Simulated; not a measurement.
# Be4CN3: from a guess to a relaxed structure, part 3 of 3

Aim: relax a trial structure of Be4CN3 and see where it ends.

DFT PBE, scalar-relativistic, plane waves, PAW. The steps go on from the part before.

## Step 6: Relaxation on the finer mesh

The end of the coarse run is made exact in the group found at a tolerance of 0.06 Å and reduced to its primitive cell.

input.yaml

```yaml
crystal:
  lattice:
    - [2.6411794085, 0.0, 0.0]
    - [0.0, 2.6411794085, 0.0]
    - [0.0, 0.0, 7.6699587884]
  atoms:
    - { symbol: Be, position: [0.0, 0.0, 0.7802419441] }
    - { symbol: Be, position: [0.5, 0.5, 0.5] }
    - { symbol: Be, position: [0.0, 0.0, 0.2197580559] }
    - { symbol: Be, position: [0.5, 0.5, 0.0] }
    - { symbol: C, position: [0.0, 0.0, 0.5] }
    - { symbol: "N", position: [0.5, 0.5, 0.267161399] }
    - { symbol: "N", position: [0.0, 0.0, 0.0] }
    - { symbol: "N", position: [0.5, 0.5, 0.732838601] }
basis:
  ecutwfc: 420
kpoints:
  mp_grid: { grid: [14, 14, 6] }
hamiltonian:
  xc: pbe
scf:
  occupations: { method: gaussian, width: 0.1 }
output:
  forces: true
  stress: true
  eigenvalues: true
  write_density: true
  write_potential: true
  elf: true
  volumetric_format: npy
relax:
  adjacent_minimum: "off"
  f_tol: 0.01
  max_steps: 80
  cell: { stress_tol: 0.05 }
```

Launch:

```console
$ dft run input.yaml --threads 1 --pin off --max-ram 2048MiB --backend cpu --events-out ev --progress --plain --runs-dir out
```

The program printed:

```text
Warning: RAYON_NUM_THREADS=1 ignored (pool sized by the plan → 1); use --threads N
Engine: dft, x86_64-unknown-linux-gnu
Pseudopotentials: kind: paw
Pseudopotential: Be, paw, valence charge 2, recommended cutoff 420 eV (normal), Be.paw
Pseudopotential: C, paw, valence charge 4, recommended cutoff 420 eV (normal), C.paw
Pseudopotential: N, paw, valence charge 5, recommended cutoff 420 eV (normal), N.paw
Functional definition: PBE
  parameter kappa = 0.804
  parameter beta = 0.06672455060314922
  exchange = pbe_x(kappa = kappa, mu = beta*pi^2/3)
  correlation = pbe_c(beta = beta)
Crystal: 8 atoms, lattice volume = 53.504 Å³
Basis set: ecut = 420 eV, 1053 PW (Γ), exchange–correlation on 36×36×108 points (8 copies of the dense FFT grid, shifted against one another)
Bands: 22, of which v1, the nominal top of the filled ones, is band 14 counted from 1 (13 counted from 0)
Symmetry: 16 space group operations
Space group: P4/mmm (ITA 123), of the structure as read, at distance tolerance 3.8e-5 Å
k-points: 144 of 1176
Non-local potential: Be, projectors of the file, l = 0: 2, l = 1: 2, l = 2: 1
Non-local potential: C, projectors of the file, l = 0: 2, l = 1: 2, l = 2: 1
Non-local potential: N, projectors of the file, l = 0: 2, l = 1: 2, l = 2: 1
PAW form: soft (Blöchl's): semilocal exchange-correlation on the pseudo side does not see the compensation charge
PAW one-centre angular grid: Be, 110 points (default); XC on 64 Gauss nodes
PAW one-centre angular grid: C, 110 points (default); XC on 64 Gauss nodes
PAW one-centre angular grid: N, 110 points (default); XC on 64 Gauss nodes
Initial density: superposition of atomic densities (neutral atoms: chi_scale 0, normalization atom), corrected by the library's trained network
Initial wavefunctions: pseudopotential atomic-orbital guess
Functional: x = pbe(κ = 0.804, μ = 0.2195149727645171), c = pbe(β = 0.06672455060314922)
SCF iter   1: F=—  HF=-1771.418300 eV  |F-HF|=—  |Δ(HF+E_count)|=         —  Δρ=1.38e-2  dr2=5.99e-1  ethr=1.77e-3  ⟨swp⟩=6.3  Hψ=17653  notcnv=0  defer=121
preconditioner: auto → none  [metal: Δε(μ)=0.007 eV  Ē_g=13.792 eV  σ=0.100 eV  W_gap=0.04  n_scr=8 (ndim 8)  ℏωp=26.4 eV  f_vac=0.000  D(μ)=2.41/eV (n_scr^D=18)  sad-step TF]
SCF iter   2: F=—  HF=-1771.415339 eV  |F-HF|=—  |Δ(HF+E_count)|=   2.96e-3  Δρ=1.56e-2  dr2=6.71e-1  ethr=1.77e-3  ⟨swp⟩=1.0  Hψ=4320  notcnv=0  defer=126
SCF iter   3: F=—  HF=-1771.376512 eV  |F-HF|=—  |Δ(HF+E_count)|=   3.88e-2  Δρ=7.57e-3  dr2=9.22e-2  ethr=1.77e-3  ⟨swp⟩=1.1  Hψ=2764  notcnv=0  defer=126
SCF iter   4: F=—  HF=-1771.370028 eV  |F-HF|=—  |Δ(HF+E_count)|=   6.48e-3  Δρ=2.13e-3  dr2=2.37e-3  ethr=3.41e-4  ⟨swp⟩=1.0  Hψ=2975  notcnv=0  defer=187
SCF iter   5: F=—  HF=-1771.369781 eV  |F-HF|=—  |Δ(HF+E_count)|=   2.48e-4  Δρ=3.48e-4  dr2=3.20e-5  ethr=8.77e-6  ⟨swp⟩=1.2  Hψ=2965  notcnv=0  defer=202
SCF iter   6: F=—  HF=-1771.370076 eV  |F-HF|=—  |Δ(HF+E_count)|=   2.96e-4  Δρ=8.04e-5  dr2=3.72e-6  ethr=1.19e-7  ⟨swp⟩=2.4  Hψ=4735  notcnv=0  defer=328
SCF iter   7: F=—  HF=-1771.370076 eV  |F-HF|=—  |Δ(HF+E_count)|=   3.19e-7  Δρ=2.24e-5  dr2=1.55e-7  ethr=1.38e-8  ⟨swp⟩=1.0  Hψ=2770  notcnv=0  defer=332
SCF iter   8: F=-1771.370077 eV  HF=-1771.370077 eV  |F-HF|=3.39e-9  |Δ(HF+E_count)|=   6.88e-8  Δρ=2.90e-6  dr2=4.90e-9  ethr=3.70e-10  ⟨swp⟩=12.8  Hψ=19965  notcnv=0
SCF 1 converged in 8 iterations: F = -1771.370077 eV  dr2 = 4.90e-9
relax step   1: F+E_penalty+E_count = -1771.37007654 eV  Δ(F+E_penalty+E_count) = +0.000e0 eV  max|allowed force component| = 2.002e-1 eV/Å  Δτ_max = 0.0000 Å  P = +0.189 GPa  Ω = 53.504 Å³  (8 SCF iters, dr2 threshold 1.00e-7 eV, accepted)
Crystal: 8 atoms, lattice volume = 53.531 Å³
Initial density: handed on by an earlier stage of this run
Initial wavefunctions: those handed on with the density
iter 1 solved again at ethr=6.11e-6 eV; its pass at ethr=3.10e-3 eV (dr2=1.65e-3 eV) is discarded
SCF iter   1: F=—  HF=-1771.371996 eV  |F-HF|=—  |Δ(HF+E_count)|=         —  Δρ=1.12e-3  dr2=1.66e-3  ethr=6.11e-6  ⟨swp⟩=1.9  Hψ=14325  notcnv=0
preconditioner: auto → none  [metal: Δε(μ)=0.010 eV  Ē_g=13.800 eV  σ=0.100 eV  W_gap=0.06  n_scr=8 (ndim 8)  ℏωp=26.4 eV  f_vac=0.000  D(μ)=2.71/eV (n_scr^D=26)]
SCF iter   2: F=—  HF=-1771.371861 eV  |F-HF|=—  |Δ(HF+E_count)|=   1.35e-4  Δρ=4.19e-4  dr2=2.67e-4  ethr=6.11e-6  ⟨swp⟩=1.0  Hψ=3168  notcnv=0
SCF iter   3: F=—  HF=-1771.372139 eV  |F-HF|=—  |Δ(HF+E_count)|=   2.79e-4  Δρ=6.77e-5  dr2=1.91e-6  ethr=9.87e-7  ⟨swp⟩=1.0  Hψ=3168  notcnv=0
SCF iter   4: F=—  HF=-1771.372139 eV  |F-HF|=—  |Δ(HF+E_count)|=   1.36e-7  Δρ=2.48e-5  dr2=1.33e-6  ethr=7.07e-9  ⟨swp⟩=2.0  Hψ=4603  notcnv=0
iter 5 did not close the SCF: its close was put off for the readings that it lacked (scf_convergence_deferred on its scf_iter line)
SCF iter   5: F=-1771.372139 eV  HF=-1771.372139 eV  |F-HF|=1.02e-9  |Δ(HF+E_count)|=   6.10e-8  Δρ=6.60e-6  dr2=1.50e-8  ethr=4.92e-9  ⟨swp⟩=1.0  Hψ=3168  notcnv=0
SCF iter   6: F=-1771.372139 eV  HF=-1771.372139 eV  |F-HF|=6.45e-10  |Δ(HF+E_count)|=   7.26e-9  Δρ=1.46e-6  dr2=2.83e-10  ethr=5.57e-11  ⟨swp⟩=4.5  Hψ=15055  notcnv=0
SCF 2 converged in 6 iterations: F = -1771.372139 eV  dr2 = 2.83e-10
relax step   2: F+E_penalty+E_count = -1771.37213930 eV  Δ(F+E_penalty+E_count) = -2.063e-3 eV  max|allowed force component| = 1.472e-1 eV/Å  Δτ_max = 0.0062 Å  P = +0.107 GPa  Ω = 53.531 Å³  energy of the carried Pulay correction = -9.995e-5 eV  (6 SCF iters, dr2 threshold 8.00e-7 eV, accepted)
Crystal: 8 atoms, lattice volume = 53.569 Å³
iter 1 solved again at ethr=6.44e-5 eV; its pass at ethr=3.10e-3 eV (dr2=1.74e-2 eV) is discarded
SCF iter   1: F=—  HF=-1771.375617 eV  |F-HF|=—  |Δ(HF+E_count)|=         —  Δρ=3.50e-3  dr2=1.75e-2  ethr=6.44e-5  ⟨swp⟩=1.0  Hψ=14716  notcnv=0
preconditioner: auto → none  [metal: Δε(μ)=0.006 eV  Ē_g=13.772 eV  σ=0.100 eV  W_gap=0.03  n_scr=8 (ndim 8)  ℏωp=26.4 eV  f_vac=0.000  D(μ)=2.48/eV (n_scr^D=26)]
SCF iter   2: F=—  HF=-1771.374295 eV  |F-HF|=—  |Δ(HF+E_count)|=   1.32e-3  Δρ=1.29e-3  dr2=2.56e-3  ethr=6.44e-5  ⟨swp⟩=1.0  Hψ=3168  notcnv=0
SCF iter   3: F=—  HF=-1771.374099 eV  |F-HF|=—  |Δ(HF+E_count)|=   1.95e-4  Δρ=2.00e-4  dr2=1.64e-5  ethr=9.50e-6  ⟨swp⟩=1.0  Hψ=3168  notcnv=0
SCF iter   4: F=—  HF=-1771.374434 eV  |F-HF|=—  |Δ(HF+E_count)|=   3.35e-4  Δρ=5.89e-5  dr2=7.15e-6  ethr=6.09e-8  ⟨swp⟩=2.0  Hψ=4582  notcnv=0
iter 5 did not close the SCF: its close was put off for the readings that it lacked (scf_convergence_deferred on its scf_iter line)
SCF iter   5: F=-1771.374434 eV  HF=-1771.374434 eV  |F-HF|=9.90e-8  |Δ(HF+E_count)|=   3.51e-7  Δρ=1.92e-5  dr2=2.13e-7  ethr=2.65e-8  ⟨swp⟩=1.0  Hψ=3168  notcnv=0
SCF iter   6: F=-1771.374434 eV  HF=-1771.374434 eV  |F-HF|=4.92e-9  |Δ(HF+E_count)|=   4.45e-8  Δρ=4.08e-6  dr2=2.16e-9  ethr=7.89e-10  ⟨swp⟩=5.8  Hψ=17510  notcnv=0
SCF 3 converged in 6 iterations: F = -1771.374434 eV  dr2 = 2.16e-9
relax step   3: F+E_penalty+E_count = -1771.37443418 eV  Δ(F+E_penalty+E_count) = -2.295e-3 eV  max|allowed force component| = 9.215e-3 eV/Å  Δτ_max = 0.0172 Å  P = +0.078 GPa  Ω = 53.569 Å³  energy of the carried Pulay correction = -2.392e-4 eV  (6 SCF iters, dr2 threshold 8.00e-7 eV, accepted)
Crystal: 8 atoms, lattice volume = 53.596 Å³
iter 1 solved again at ethr=1.85e-7 eV; its pass at ethr=3.10e-3 eV (dr2=5.00e-5 eV) is discarded
SCF iter   1: F=—  HF=-1771.374022 eV  |F-HF|=—  |Δ(HF+E_count)|=         —  Δρ=2.11e-4  dr2=4.98e-5  ethr=1.85e-7  ⟨swp⟩=1.0  Hψ=13833  notcnv=0
preconditioner: auto → none  [metal: Δε(μ)=0.001 eV  Ē_g=13.768 eV  σ=0.100 eV  W_gap=0.01  n_scr=8 (ndim 8)  ℏωp=26.4 eV  f_vac=0.000  D(μ)=2.55/eV (n_scr^D=26)]
SCF iter   2: F=—  HF=-1771.374353 eV  |F-HF|=—  |Δ(HF+E_count)|=   3.31e-4  Δρ=8.11e-5  dr2=1.06e-5  ethr=1.85e-7  ⟨swp⟩=1.0  Hψ=3168  notcnv=0
SCF iter   3: F=—  HF=-1771.374352 eV  |F-HF|=—  |Δ(HF+E_count)|=   7.46e-7  Δρ=1.80e-5  dr2=4.23e-7  ethr=3.94e-8  ⟨swp⟩=1.0  Hψ=3168  notcnv=0
iter 4 did not close the SCF: its close was put off for the readings that it lacked (scf_convergence_deferred on its scf_iter line)
SCF iter   4: F=-1771.374352 eV  HF=-1771.374352 eV  |F-HF|=2.75e-8  |Δ(HF+E_count)|=   7.91e-8  Δρ=6.34e-6  dr2=3.48e-8  ethr=1.57e-9  ⟨swp⟩=2.0  Hψ=4352  notcnv=0
iter 5 did not close the SCF: its close was put off for the readings that it lacked (scf_convergence_deferred on its scf_iter line)
SCF iter   5: F=-1771.374352 eV  HF=-1771.374352 eV  |F-HF|=6.07e-11  |Δ(HF+E_count)|=  7.69e-10  Δρ=1.48e-6  dr2=5.25e-10  ethr=1.29e-10  ⟨swp⟩=1.0  Hψ=3168  notcnv=0
SCF iter   6: F=-1771.374352 eV  HF=-1771.374352 eV  |F-HF|=8.64e-12  |Δ(HF+E_count)|=  2.89e-10  Δρ=2.84e-7  dr2=2.23e-11  ethr=1.94e-12  ⟨swp⟩=3.6  Hψ=13099  notcnv=0
SCF 4 converged in 6 iterations: F = -1771.374352 eV  dr2 = 2.23e-11
relax step   4: F+E_penalty+E_count = -1771.37435204 eV  Δ(F+E_penalty+E_count) = +8.215e-5 eV  max|allowed force component| = 3.397e-3 eV/Å  Δτ_max = 0.0008 Å  P = -0.033 GPa  Ω = 53.596 Å³  energy of the carried Pulay correction = -3.392e-4 eV  (6 SCF iters, accepted)
Initial wavefunctions: pseudopotential atomic-orbital guess (no wavefunctions were taken with the density)
iter 1 solved again at ethr=8.56e-8 eV; its pass at ethr=3.10e-3 eV (dr2=2.31e-5 eV) is discarded
SCF iter   1: F=—  HF=-1771.374341 eV  |F-HF|=—  |Δ(HF+E_count)|=         —  Δρ=1.65e-5  dr2=2.96e-8  ethr=8.56e-8  ⟨swp⟩=3.0  Hψ=25872  notcnv=0
preconditioner: auto → none  [metal: Δε(μ)=0.003 eV  Ē_g=13.769 eV  σ=0.100 eV  W_gap=0.02  n_scr=8 (ndim 8)  ℏωp=26.4 eV  f_vac=0.000  D(μ)=2.55/eV (n_scr^D=26)]
SCF iter   2: F=—  HF=-1771.374676 eV  |F-HF|=—  |Δ(HF+E_count)|=   3.35e-4  Δρ=8.00e-6  dr2=1.37e-8  ethr=1.10e-10  ⟨swp⟩=2.2  Hψ=5364  notcnv=0
SCF iter   3: F=—  HF=-1771.374676 eV  |F-HF|=—  |Δ(HF+E_count)|=   9.49e-9  Δρ=5.07e-6  dr2=2.75e-9  ethr=5.06e-11  ⟨swp⟩=2.0  Hψ=4452  notcnv=0
SCF iter   4: F=—  HF=-1771.374676 eV  |F-HF|=—  |Δ(HF+E_count)|=   7.52e-9  Δρ=1.50e-6  dr2=2.48e-10  ethr=1.02e-11  ⟨swp⟩=2.0  Hψ=5088  notcnv=0
iter 5 did not close the SCF: its close was put off for the readings that it lacked (scf_convergence_deferred on its scf_iter line)
SCF iter   5: F=-1771.374676 eV  HF=-1771.374676 eV  |F-HF|=1.59e-12  |Δ(HF+E_count)|=  7.28e-10  Δρ=8.21e-8  dr2=3.22e-12  ethr=1.00e-12  ⟨swp⟩=2.3  Hψ=5216  notcnv=0
SCF iter   6: F=-1771.374676 eV  HF=-1771.374676 eV  |F-HF|=4.55e-13  |Δ(HF+E_count)|=  2.27e-13  Δρ=2.04e-8  dr2=2.62e-13  ethr=1.00e-12  ⟨swp⟩=3.8  Hψ=12268  notcnv=0
SCF 5 converged in 6 iterations: F = -1771.374676 eV  dr2 = 2.62e-13
relax step   5: F+E_penalty+E_count = -1771.37467636 eV  Δ(F+E_penalty+E_count) = -3.243e-4 eV  max|allowed force component| = 3.424e-3 eV/Å  Δτ_max = 0.0000 Å  P = -0.027 GPa  Ω = 53.596 Å³  stress off target by 4.21e-2 GPa  SCF on the basis re-selected at this cell (its energy is not comparable with the rows above)  (6 SCF iters)
basis re-selected at this cell: Δ(F+E_penalty+E_count) = -3.243e-4 eV, ΔP = +0.006 GPa vs the last step (what re-selecting the basis moved, of the pressure what is left beyond the Pulay correction that the steps carried, after the strain that the cell walked since its last selection, with what the two solves' SCF thresholds leave and, on support functions, any second-order correction that the steps lacked; it is no measure of the basis error at this ecutwfc). This SCF's stress stands 4.21e-2 GPa from its target on what of the cell is left free (relax.cell.stress_tol is 5.00e-2 GPa) and its largest allowed force component is 3.42e-3 eV/Å (relax.f_tol is 1.00e-2 eV/Å): within both
SCF converged after 6 iterations
Free energy (F): -1771.374676 eV
Harris-Foulkes:  -1771.374676 eV  (|F-HF|=4.55e-13)
Internal energy: -1771.361926 eV  (E = F + TS)
E sigma→0 (E₀):  -1771.368301 eV
Entropy (-TS):   -0.012750 eV (-1.594 meV/atom)
Fermi energy:    8.753815 eV
--- Per-component energies (eV) ---
  E_band       = 65.785229
  E_kinetic    = 556.809829
  E_local      = -563.951140  (includes V_loc(G=0)·N_el)
  E_nonlocal   = 184.016032
  E_hartree    = 163.083412
  E_xc         = -306.388047
  E_vxc        = -370.743859  (∫ρ·V_xc dr)
  E_paw        = -716.671481  (= ΣΔE_a)
  E_vpaw       = -66.512734  (= ΣTr[D̂ρ^β])
  E_aug_tail   = 0.000278  (compensation charges beyond the density's cutoff)
  E_ewald      = -1088.260810
  E_smearing   = -0.012750  (= −TS)
  E_closure    = -0.000000  (closes the sum)
  Σ components = -1771.374676   (vs F -1771.374676, Δ=0.00e0)
--- Forces (eV/Å), atoms counted from 1 ---
  atom   1  Be     0.00000000     0.00000000     0.00342431
  atom   2  Be     0.00000000     0.00000000     0.00000000
  atom   3  Be     0.00000000     0.00000000    -0.00342431
  atom   4  Be     0.00000000     0.00000000     0.00000000
  atom   5  C     -0.00000000    -0.00000000     0.00000000
  atom   6  N      0.00000000     0.00000000     0.00041771
  atom   7  N     -0.00000000    -0.00000000     0.00000000
  atom   8  N      0.00000000     0.00000000    -0.00041771
  max |Σ_I F_I| component: 1.73e-18 eV/Å
--- Stress (GPa, compression-positive) ---
       -0.042054       0.000000       0.000000
        0.000000      -0.042054       0.000000
        0.000000       0.000000       0.002202
  P = ⅓ Tr σ = -0.0273 GPa (-0.273 kbar)
--- Band table (eV; the first three rows and the last of 144) ---
  k-point 0: bands = ["-8.3011", "-6.9612", "-6.4345", "-2.1204", "1.2453", "6.4801", "6.6697", "6.6697", "7.0840", "8.0196", "8.0196", "8.1591", "8.1591", "10.1936", "10.3436", "10.3436", "16.4696", "18.3105", "18.4450", "19.2013", "20.3649", "20.8585"]
  k-point 1: bands = ["-8.2632", "-7.1937", "-6.1737", "-2.3244", "1.5753", "5.6783", "6.7118", "6.7118", "7.7021", "7.7021", "7.7583", "8.4836", "8.4836", "10.1349", "10.2912", "10.2912", "16.4779", "17.9222", "18.9259", "19.2685", "20.3444", "20.8771"]
  k-point 2: bands = ["-8.1608", "-7.5066", "-5.8117", "-2.7039", "2.3623", "4.5944", "6.8332", "6.8332", "7.3694", "7.3694", "8.4517", "8.8112", "8.8112", "9.9798", "10.1689", "10.1689", "16.4969", "17.6265", "19.4265", "19.4673", "20.2886", "20.3013"]
  k-point 143: bands = ["-3.7642", "-3.5490", "-3.5208", "0.8009", "1.9372", "1.9372", "1.9507", "1.9507", "5.0412", "5.0412", "5.6469", "5.6469", "5.9659", "6.2857", "6.3050", "7.6898", "16.6168", "16.7223", "18.2019", "18.5684", "18.5684", "19.1339"]
--- Relaxed structure (4 steps of the walk, 4 accepted, 1 SCFs on fresh bases) ---
  F+E_penalty+E_count = -1771.37467636 eV   max|allowed force component| = 3.424e-3 eV/Å   (the final SCF, on the basis selected at the relaxed cell)
  cell:  # Å, volume = 53.5964 Å³
    - [2.6405725447417057, -1.3182835102881976e-36, 0.0]
    - [-1.3182835102881976e-36, 2.6405725447417057, 0.0]
    - [0.0, 0.0, 7.686688740837089]
  atoms:
    - { symbol: Be, position: [1.2283771400868522e-36, 3.337981358931663e-39, 0.7801338591142751] }
    - { symbol: Be, position: [0.5, 0.5, 0.5] }
    - { symbol: Be, position: [1.2283771400868522e-36, 3.337981358931663e-39, 0.21986614088572518] }
    - { symbol: Be, position: [0.5, 0.5, 0.0] }
    - { symbol: C, position: [-2.1185055024686288e-36, 1.1427022852076062e-36, 0.5] }
    - { symbol: N, position: [0.5, 0.5, 0.27011610606842096] }
    - { symbol: N, position: [-3.044238999345677e-36, 2.0806750470674038e-37, 0.0] }
    - { symbol: N, position: [0.5, 0.5, 0.7298838939315792] }
```

Wall time 35 s (1 thread of Intel Xeon 6975P-C (Granite Rapids), shared host); peak memory 0.49 GiB.

Relaxation path:

| step | E - E(step 1) (eV/cell) | largest force component (eV/Å) | pressure (GPa) | volume (Å³) |
| --- | --- | --- | --- | --- |
| 1 | 0.0000 | 0.2002 | 0.19 | 53.50 |
| 2 | -0.0021 | 0.1472 | 0.11 | 53.53 |
| 3 | -0.0044 | 0.0092 | 0.08 | 53.57 |
| 4 | -0.0043 | 0.0034 | -0.03 | 53.60 |
| 5 | -0.0046 | 0.0034 | -0.03 | 53.60 |

Step 1 is the start. Step 5 repeats the geometry before it on a plane-wave basis chosen anew for that cell, so its energy need not be comparable with the rows above.

|  | before | after | change |
| --- | --- | --- | --- |
| a (Å) | 2.641 | 2.641 | 0.0 % |
| b (Å) | 2.641 | 2.641 | 0.0 % |
| c (Å) | 7.670 | 7.687 | +0.2 % |
| volume (Å³/atom) | 6.69 | 6.70 | +0.2 % |
| shortest distance (Å) | 1.686 | 1.690 | +0.3 % |
| space group (0.01 Å) | P4/mmm | P4/mmm | same |

Forces and stress were held to the start's 16 operations: a distortion of lower symmetry was not tested.

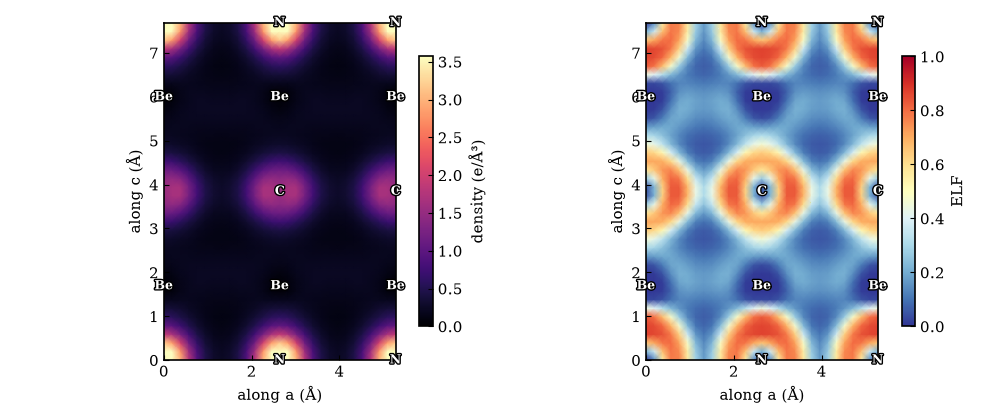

Density (left) and ELF (right) in a lattice plane of the grid's cell (edges 2.64 and 7.69 Å, at 0.000 of the third edge), which holds Be and C and N. Only atoms in the plane are labelled. Both are smooth fields of the valence electrons: close to the nuclei they are not physical.

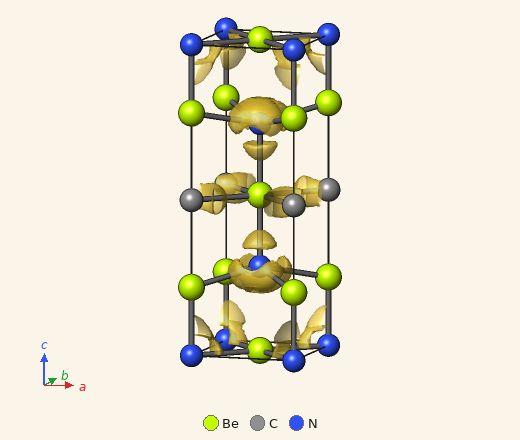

Surface of ELF = 0.81, drawn in one cell.

The highest ELF values outside the cores: 0.87 on the N–Be line, 0.6 Å from N; 0.87 on the C–Be line, 0.7 Å from C; 0.86 in the shell around N, 0.7 Å from N.

## Step 7: Outcome

This closing draws on all 3 parts. Changes of volume or cell count from the first structure of part 1.

| quantity | value |
| --- | --- |
| symmetry at the end (tolerance 0.05 Å) | space group P4/mmm (No. 123) |
| conventional cell | a = 2.641 Å, b = 2.641 Å, c = 7.687 Å, α = 90.00°, β = 90.00°, γ = 90.00° |
| volume | 6.70 Å³/atom |
| energy over the elements (uncorrected; H, N, O, F and Cl as molecules) | +0.33 eV/atom |
| gap on the mesh | none (metal) |

What this shows: The space group P4/mmm (No. 123) is kept, and the volume per atom shrinks by 9.9 % from the first guess. With a positive formation energy it can't be a ground state. No finished test with a distortion of lower symmetry is shown, so the end may be a saddle point. A spin-polarised run here lost its starting moments, which speaks against magnetism, though one start doesn't rule it out. Other magnetic orders were not searched.
